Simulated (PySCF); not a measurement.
## A study: C8H6, SMILES `C1=CC2=CC=CC2=C1`

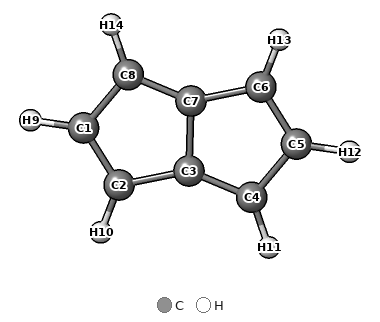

The molecule, with its atoms numbered as below. No frequency check shows the geometry to be a minimum.

Cartesian coordinates (Å):

```
C1       2.1476   -0.0454    0.0000
C2       1.4399    1.0990    0.0000
C3       0.0275    0.7278    0.0000
C4      -1.2339    1.2023    0.0000
C5      -2.1476    0.0454    0.0000
C6      -1.4399   -1.0990    0.0000
C7      -0.0275   -0.7278    0.0000
C8       1.2339   -1.2023    0.0000
H9       3.2182   -0.1440    0.0000
H10      1.8187    2.1037    0.0000
H11     -1.5687    2.2250    0.0000
H12     -3.2182    0.1440    0.0000
H13     -1.8187   -2.1037    0.0000
H14      1.5687   -2.2250    0.0000
```

### 1. Removing or adding an electron

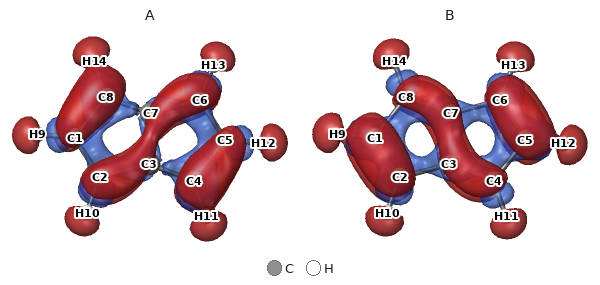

The two Fukui functions at ±0.015 e/Å³ (red positive, blue negative).

Computed with PySCF, PBE/def2-SVP, geometry: GFN2-xTB. This is a single-reference result, which may miss multireference character in this system.

Which panel is f⁻ (electron removed) and which f⁺ (electron added)?

Answer. A is f⁺, B is f⁻. f⁻ (Hirshfeld-condensed) is largest on C1 and C5 (0.12 each), C2 and C6 (0.10 each) and C4 and C8 (0.07 each); the vertical ionisation energy is 7.41 eV (the stability of the cation's solution wasn't checked). f⁺ (Hirshfeld-condensed) is largest on C4 and C8 (0.12 each), C2 and C6 (0.09 each) and C1 and C5 (0.08 each); the vertical electron affinity is 0.82 eV (the stability of the anion's solution wasn't checked; the anion's highest orbital has positive energy, so this value and f⁺ depend on the basis).

What chemical potential and hardness follow from the two energies?

Answer. μ = −(I + A)/2 = −4.11 eV and η = I − A = 6.59 eV.

### 2. Magnetic shielding

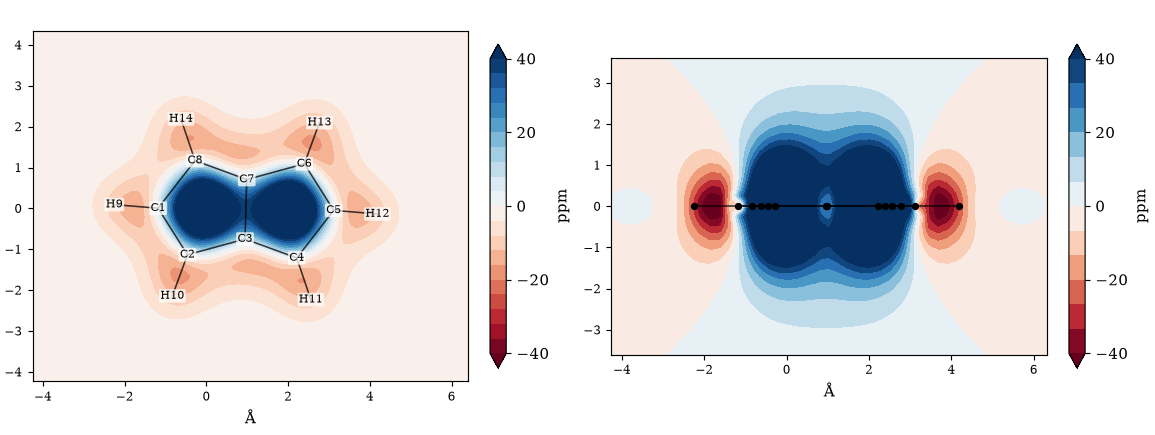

NICSzz (the component normal to the ring) 1.0 Å above the plane of the 5-membered ring C1/C2/C3/C7/C8 (left) and NICSzz (the component normal to the ring) in a plane perpendicular to the same ring (right); GIAO shieldings; atoms are projected onto the map; negative values mean shielding.

Method: BP86/def2-SVP; geometry: GFN2-xTB; program: PySCF. This is a single-reference result, which may miss multireference character in this system.

Is the ring aromatic by this magnetic criterion?

Answer. It is strongly paratropic (antiaromatic): NICS(0) = +31.9, NICS(1) = +23.4, NICS(1)zz = +75.4 ppm.

What absolute proton shieldings does the same calculation give?

Answer. From 27.5 ppm (H11 and H14) to 28.0 ppm (H9 and H12).

### 3. The π system

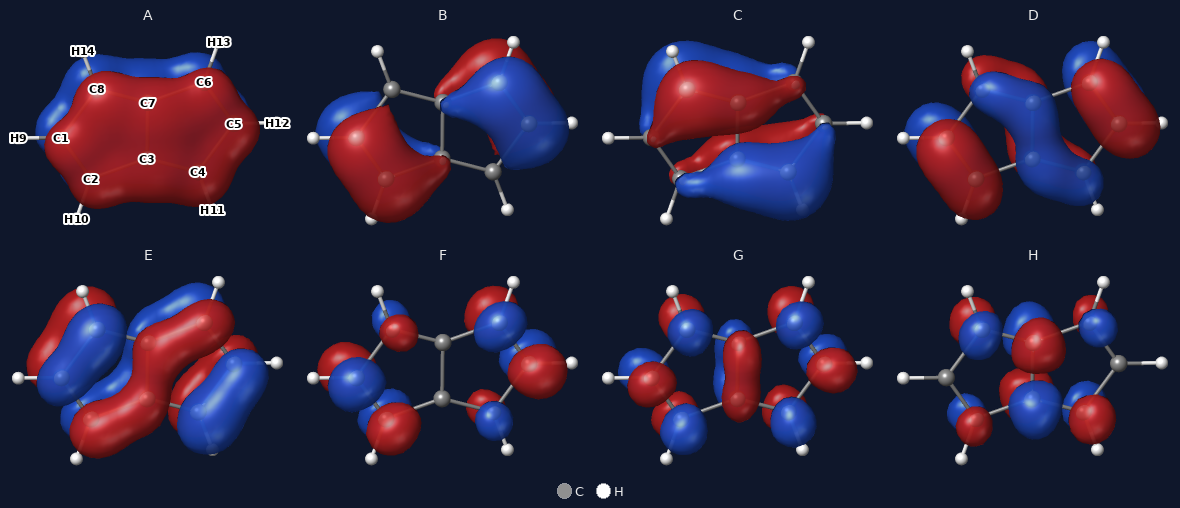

Natural orbitals of the π active space, CASSCF(8,8), singlet state, in order of falling occupation.

PySCF calculation, def2-SVP basis, gas phase; geometry: GFN2-xTB.

What are the natural occupation numbers?

Answer. A 1.95, B 1.92, C 1.89, D 1.85, E 0.19, F 0.08, G 0.06, H 0.06.

How multiconfigurational is the state?

Answer. The leading determinant weighs 0.81; the effective number of unpaired electrons, Σ n²(2−n)², is 0.32; the most occupied of the weakly occupied orbitals holds 0.19 e, some diradical character. The active space lowers the energy by 3.10 eV against Hartree–Fock.

Where does the lowest triplet lie relative to the singlet, at this geometry and within this active space?

Answer. 1.15 eV above it by strongly contracted NEVPT2 (+1.64 eV by CASSCF); a small basis tends to put such gaps a few tenths of an eV too high. This is a vertical energy for π states alone; a state that uses lone pairs or σ orbitals may lie lower.

Run times: 3 timed runs behind this (inputs of 14 atoms) took 51 s to 1.9 min of wall time each, on one thread of Intel Xeon Platinum 8259CL (Skylake/Cascade Lake). The hosts were shared with other jobs, which can slow a run.
